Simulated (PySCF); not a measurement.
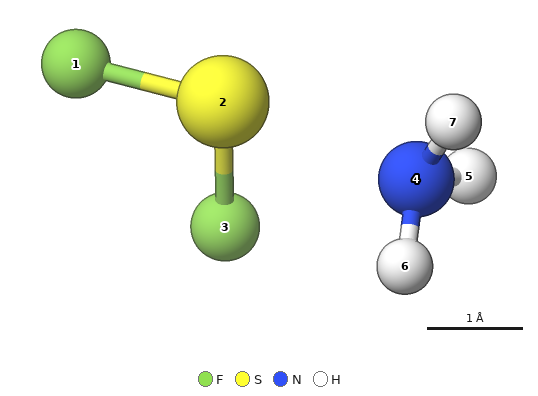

The starting structure (ball-and-stick view, seen at a tilt; atoms are numbered from 1 in the order of the input).

## NH3SF2: geometry relaxation

System: NH3SF2, SMILES FSF.N.
Method: PBE0-D3(BJ)/def2-TZVPD geometry optimisation, gas phase (PySCF 2.14.0).

What the program printed:
```
step   0  E = -654.13201491  max force = 0.028764
step   1  E = -654.13437662  max force = 0.002671
step   2  E = -654.13456521  max force = 0.003412
step   3  E = -654.13467853  max force = 0.002584
step   4  E = -654.13471736  max force = 0.000605
step   5  E = -654.13472313  max force = 0.000141
optimisation converged
```

Trajectory as extended XYZ (Å, eV, eV/Å), 6 frames, from step=0 to step=5:
```
7
Properties=species:S:1:pos:R:3:forces:R:3 step=0 energy=-17799.83877
F    -0.8461   -0.3466   -0.1591    0.3918   0.7343   0.1921
S     0.0230    1.0422    0.2383   -0.0702  -1.1218  -0.2635
F     1.4345    0.2289    0.0967   -0.3887   0.2334   0.0411
N     1.4697    2.6928    0.7417   -1.4791   0.4739   0.0213
H     2.0310    2.8528   -0.0639    0.5589   0.1723  -0.4515
H     1.9921    2.4062    1.5340    0.6594  -0.2254   0.6091
H     0.9130    3.5171    0.9725    0.3279  -0.2668  -0.1486
7
Properties=species:S:1:pos:R:3:forces:R:3 step=1 energy=-17799.90303
F    -0.8282   -0.4076   -0.0340   -0.0581  -0.0919  -0.0362
S     0.0100    0.9476    0.3323   -0.0840  -0.0119   0.0001
F     1.4020    0.3061   -0.1783    0.0234  -0.0289  -0.0084
N     1.4413    2.7069    0.7652    0.1374  -0.0180  -0.0177
H     2.0291    2.8685   -0.0431   -0.0197   0.0318  -0.0108
H     2.0294    2.4425    1.5446    0.0172   0.0388   0.0427
H     0.9425    3.5558    0.9922   -0.0160   0.0802   0.0302
7
Properties=species:S:1:pos:R:3:forces:R:3 step=2 energy=-17799.90816
F    -0.8462   -0.4482   -0.0534    0.0034   0.1182   0.0268
S    -0.0253    0.9162    0.3228    0.1755  -0.1463  -0.0729
F     1.3819    0.2960   -0.1769   -0.1117  -0.0033   0.0226
N     1.4699    2.7339    0.7762   -0.1355  -0.0481  -0.0098
H     2.0466    2.8957   -0.0398   -0.0079   0.0177   0.0260
H     2.0608    2.4738    1.5552    0.0127   0.0369  -0.0047
H     0.9628    3.5795    1.0038    0.0634   0.0248   0.0120
7
Properties=species:S:1:pos:R:3:forces:R:3 step=3 energy=-17799.91125
F    -0.8619   -0.4428   -0.0557    0.0124   0.0811   0.0146
S    -0.0090    0.9021    0.3146    0.0143  -0.1329  -0.0432
F     1.3828    0.2565   -0.1886   -0.0443   0.0913   0.0457
N     1.4648    2.7475    0.7848   -0.0216  -0.0876  -0.0311
H     2.0373    2.9076   -0.0343    0.0130   0.0224   0.0123
H     2.0639    2.4912    1.5589    0.0189   0.0237  -0.0007
H     0.9722    3.6009    1.0157    0.0071   0.0020   0.0023
7
Properties=species:S:1:pos:R:3:forces:R:3 step=4 energy=-17799.91230
F    -0.8645   -0.4373   -0.0580    0.0235   0.0171  -0.0047
S    -0.0104    0.9031    0.3167   -0.0061  -0.0127  -0.0052
F     1.3853    0.2672   -0.1820   -0.0311  -0.0026   0.0057
N     1.4635    2.7373    0.7816   -0.0064  -0.0063   0.0059
H     2.0375    2.9063   -0.0345    0.0134   0.0027  -0.0190
H     2.0672    2.4895    1.5549    0.0206  -0.0046   0.0133
H     0.9719    3.5910    1.0144   -0.0140   0.0064   0.0041
7
Properties=species:S:1:pos:R:3:forces:R:3 step=5 energy=-17799.91246
F    -0.8650   -0.4352   -0.0613   -0.0049   0.0046  -0.0052
S    -0.0129    0.9043    0.3166    0.0027  -0.0004   0.0011
F     1.3814    0.2663   -0.1809   -0.0029  -0.0033   0.0002
N     1.4662    2.7357    0.7828   -0.0006   0.0072   0.0039
H     2.0381    2.9072   -0.0348    0.0006  -0.0006  -0.0041
H     2.0732    2.4902    1.5548    0.0073  -0.0023   0.0022
H     0.9718    3.5879    1.0168   -0.0020  -0.0052   0.0018
```

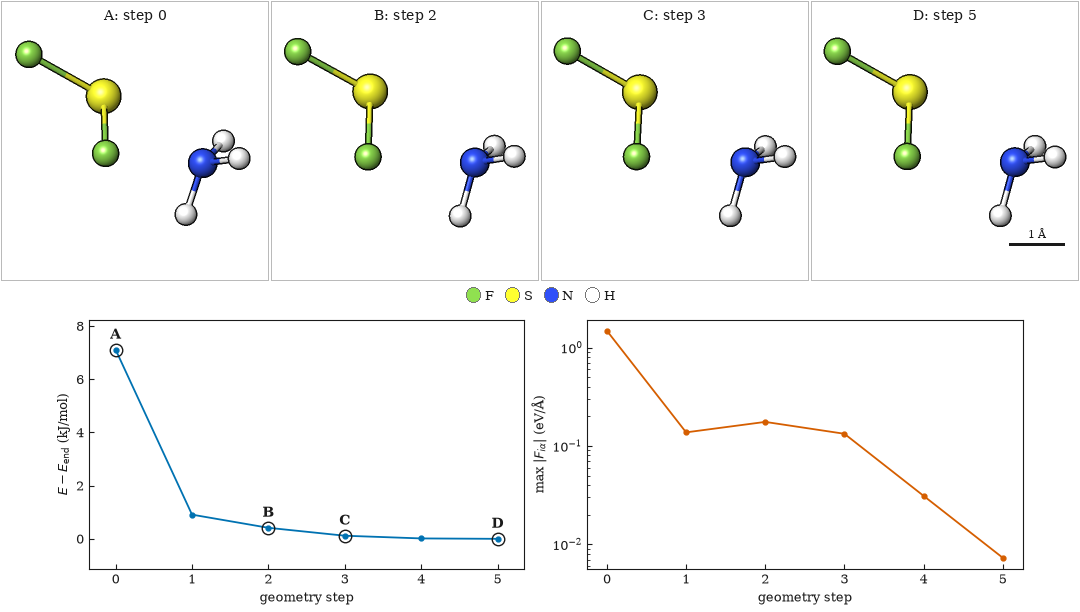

Frames of the relaxation (ball-and-stick view, seen at a tilt) above the curves, on which the letters mark them (steps are counted from 0).

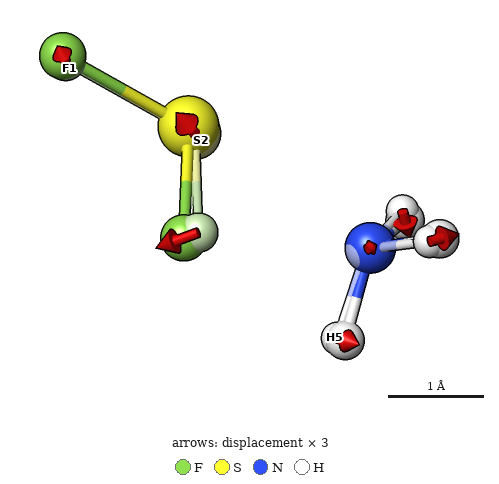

Start (faint) and end (solid) with the displacements as red arrows, magnified 3 times (ball-and-stick view, seen at a tilt). The two geometries are laid on each other by the best rigid fit. The largest move after the best rigid fit is that of F3, 0.18 Å. Largest moves by element: F 0.18 Å, S 0.14 Å, H 0.13 Å, N 0.05 Å. Among the contacts that change: F1–S2 1.686 → 1.632 Å, S2–F3 1.635 → 1.612 Å, N4–H5 0.995 → 1.012 Å, N4–H7 1.021 → 1.013 Å. Among the angles that change: H5–N4–H6 113.4° → 108.6°, H5–N4–H7 111.2° → 108.7°, F1–S2–F3 90.8° → 93.2°. After 5 geometry steps the energy has fallen by 7.11 kJ/mol. Largest force component: 1.5 eV/Å at the start, 0.0073 eV/Å at the end. (Atoms are counted from 1 in the order of the input.)

This output came from the following input.

The input:
```
{"job": {"xc": "PBE0", "basis": "def2-TZVPD", "d3": "d3bj", "grid": 2, "kind": "geom", "shake": 0.01}, "charge": 0, "multiplicity": 1, "parts": [{"atoms": "0-2", "charge": 0, "multiplicity": 1}, {"atoms": "3-6", "charge": 0, "multiplicity": 1}]}
F     -0.846078    -0.346577    -0.159065
S      0.023004     1.042231     0.238302
F      1.434505     0.228886     0.096736
N      1.469657     2.692843     0.741648
H      2.030972     2.852783    -0.063925
H      1.992090     2.406178     1.534023
H      0.913014     3.517096     0.972458
```

The first line tells a small driver script what to run in PySCF; the rest is the geometry in Å.

Launched with:
```bash
OMP_NUM_THREADS=1 python <driver script> task.json out
```

Key numbers:

| quantity | value |
| --- | --- |
| outcome | converged |
| total energy | −654.134723 hartree |
| dipole moment | 4.67 D |
| point group | C1 |
| hardware | 1 CPU thread, shared host |
| wall time | 45 s |
| peak memory | 0.71 GiB |

Hardware used: one thread of Arm Neoverse V2. The machine was shared with other jobs.
